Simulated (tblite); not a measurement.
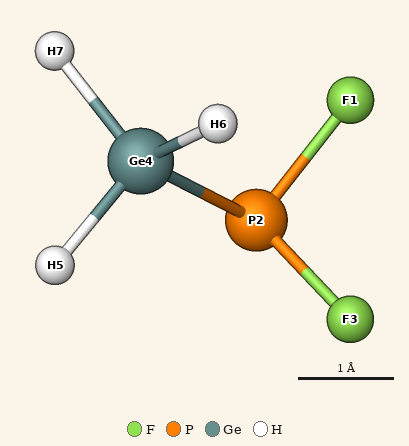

The input geometry (ball-and-stick view, seen at a tilt; atoms are numbered from 1 in the order of the input). Sticks mark near contacts.

**Frequency calculation of GePH3F2**

The run: frequency calculation of GePH3F2, SMILES F[P](F)[GeH3]. Method and program: GFN1-xTB, R-SCC (tblite 0.8.0).

The geometry was optimised with GFN1-xTB.

## The input (script.py)
```python
"""GFN1-xTB harmonic vibrations"""
import json
import numpy as np
from tblite.interface import Calculator
from tblite.interface import symbols_to_numbers
from ase.data import atomic_masses

symbols = list(map(str, np.loadtxt("start.xyz", skiprows=2, usecols=0, dtype=str, ndmin=1)))
numbers = np.array(symbols_to_numbers(symbols))
positions = np.loadtxt("start.xyz", skiprows=2, usecols=(1, 2, 3), ndmin=2) / 0.52917721

calc = Calculator("GFN1-xTB", numbers, positions, charge=0, uhf=0)
calc.set("verbosity", 0)
calc.set("accuracy", 0.01)
wfn = calc.singlepoint()
h = 0.005  # bohr
n = positions.size
H, D = np.zeros((n, n)), np.zeros((n, 3))
for a in range(n):
    g, d = [], []
    for sign in (1, -1):
        x = positions.ravel().copy()
        x[a] += sign * h
        calc.update(x.reshape(-1, 3))
        y = calc.singlepoint()
        g.append(y.get('gradient').ravel())
        d.append(y.get('dipole'))
    H[a], D[a] = (g[0] - g[1]) / (2 * h), (d[0] - d[1]) / (2 * h)
mass = np.repeat(atomic_masses[numbers], 3)
H = (H + H.T) / 2 / np.sqrt(np.outer(mass, mass))
# project out translations and rotations
com = positions - atomic_masses[numbers] @ positions / atomic_masses[numbers].sum()
T = [np.tile(v, len(numbers)) for v in np.eye(3)] + [np.cross(com, v).ravel() for v in np.eye(3)]
U, sv, _ = np.linalg.svd((np.array(T) * np.sqrt(mass)).T)
Q = U[:, (sv > 1e-3 * sv.max()).sum():]
w, V = np.linalg.eigh(Q.T @ H @ Q)
freq = np.sign(w) * np.sqrt(np.abs(w)) * 5140.487
inten = (((Q @ V).T / np.sqrt(mass)) @ D) ** 2
inten = inten.sum(axis=1) * 974.88
print(f"E = {wfn.get('energy'):.8f} Eh, max gradient {np.abs(wfn.get('gradient')).max():.2e} Eh/bohr")
print("mode   frequency/cm^-1   IR/(km/mol)")
for i, (v, s) in enumerate(zip(freq, inten), 1):
    print(f"{i:4d} {v:14.2f} {s:14.3f}")
zpe = freq[freq > 0].sum() / 2 / 219474.63
print(f"imaginary modes: {(freq < -10).sum()}, zero-point energy {zpe:.6f} Eh = {zpe * 627.5095:.4f} kcal/mol")
out = {k: np.asarray(wfn.get(k)).tolist() for k in ("energy", "gradient", "charges", "dipole", "orbital-energies", "orbital-occupations")}
out.update(symbols=symbols, positions=(positions * 0.529177210903).tolist(), frequencies=freq.tolist(), intensities=inten.tolist(), zpe=zpe)
json.dump(out, open("results.json", "w"))
```

## File start.xyz
```
7

F      1.493322    -0.879734     1.434117
P      0.831494    -1.313314     0.037284
F     -0.428061    -2.119191     0.621438
Ge    -0.272442     0.696111    -0.417554
H     -1.203678     0.575292    -1.582648
H     -1.099761     1.252655     0.700593
H      0.679127     1.788181    -0.793230
```

Run as:
```bash
python script.py
```

## Log
```
E = -16.29577321 Eh, max gradient 2.13e-05 Eh/bohr
mode   frequency/cm^-1   IR/(km/mol)
   1         -28.59          0.160
   2         130.28          3.176
   3         156.87          9.833
   4         291.01         27.991
   5         347.74          8.442
   6         406.78         60.082
   7         457.10         46.505
   8         729.36        585.784
   9         736.07        269.306
  10         796.46        175.277
  11         855.19        163.035
  12         863.46        177.015
  13        2124.73        489.382
  14        2139.79        575.906
  15        2148.67        169.900
imaginary modes: 1, zero-point energy 0.027756 Eh = 17.4172 kcal/mol
```

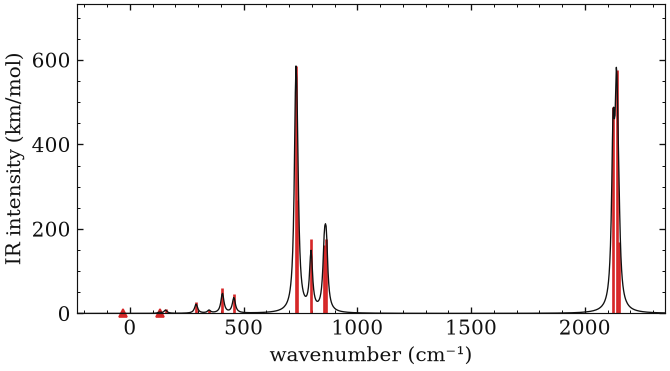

Harmonic infrared spectrum, unscaled: sticks (degenerate modes added up, dark ones marked on the axis) with a Lorentzian envelope of 16 cm⁻¹ full width, scaled to the tallest stick; imaginary modes are drawn at negative wavenumbers. 15 modes from 29i to 2149 cm⁻¹, 1 imaginary beyond 8i (29i cm⁻¹): not a clean minimum; so soft a mode can be a shallow saddle, an incomplete relaxation or noise of the force constants. The strongest line is at 729 cm⁻¹ (586 km/mol). All modes, in cm⁻¹ (km/mol): 29i (0.2), 130 (3.2), 157 (9.8), 291 (28), 348 (8.4), 407 (60), 457 (47), 729 (586), 736 (269), 796 (175), 855 (163), 863 (177), 2125 (489), 2140 (576), 2149 (170).

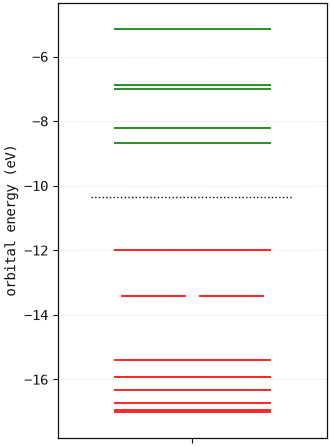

Orbital energies near the frontier; the dotted line parts filled from empty levels, and levels within 0.02 eV of each other stand side by side. Highest filled −12.00 eV, lowest empty −8.69 eV, 3.31 eV apart.

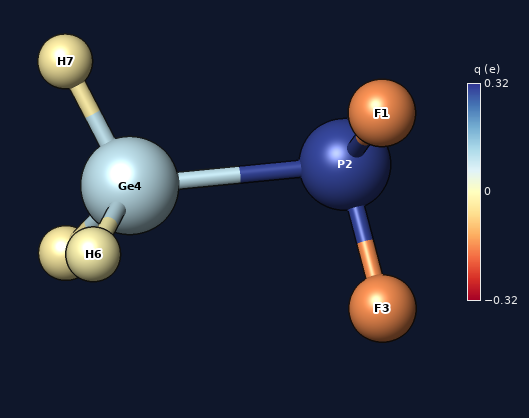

Mulliken charges, as the colour of each atom (ball-and-stick view, seen at a tilt; atoms are numbered from 1 in the order of the input). By element: F −0.16, P +0.30, Ge +0.10 and H −0.03 to −0.02 e.

## Results in brief

```csv
quantity,value
outcome,converged
total energy,−16.295773 hartree
basis functions,32
largest force,0.001 eV/Å
HOMO,−12.00 eV
LUMO,−8.69 eV
zero-point energy,0.027756 hartree
dipole moment,1.52 D
"wavenumbers, lowest and highest",29i and 2149 cm⁻¹
hardware,"1 thread of Intel Xeon @ 2.50GHz (Skylake/Cascade Lake), 189 GiB of memory available, shared host"
wall time,0.57 s
peak memory,0.067 GiB
```
